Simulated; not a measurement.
# WSeS and WTeSe side by side

WSeS and WTeSe in single layers of one structure, both computed with PBE. They differ in one element alone, S and Te, which stand in one column of the periodic table. Each panel has its zero at its own valence-band top.

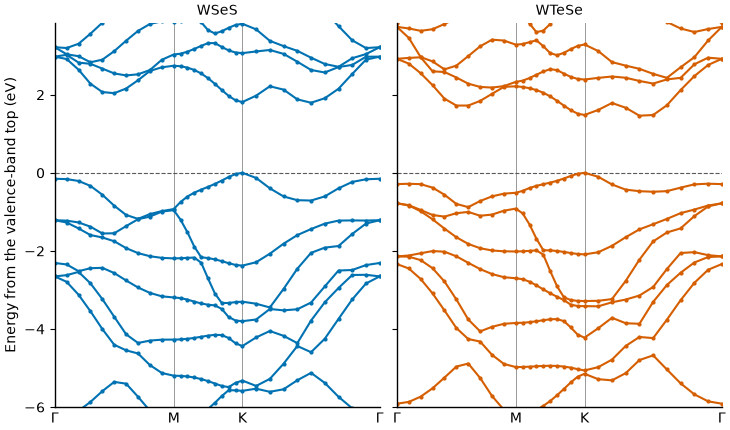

| compound | a (Å) | gap on the path (eV) | kind | valence top | conduction bottom |
| --- | --- | --- | --- | --- | --- |
| WSeS | 3.22 | 1.79 | indirect | K | between K and Γ (about 50 % of the way from K) |
| WTeSe | 3.40 | 1.46 | indirect | K | between K and Γ (about 40 % of the way from K) |

From WSeS to WTeSe the gap falls, from 1.79 to 1.46 eV. Both gaps are indirect on this path. Spin–orbit coupling is left out, which matters most for the heaviest of them.

What the underlying runs cost (SCF and bands, PBE, 3 atoms, cutoff 420 eV), on shared hosts:

| formula | k-mesh | hardware | wall time |
| --- | --- | --- | --- |
| WSeS | 9×9×1 | 4 threads of Arm Neoverse V2 | 4.7 s |
| TeWSe | 6×6×1 | 4 threads of AMD EPYC 7R43 (Zen 3) | 3.7 s |
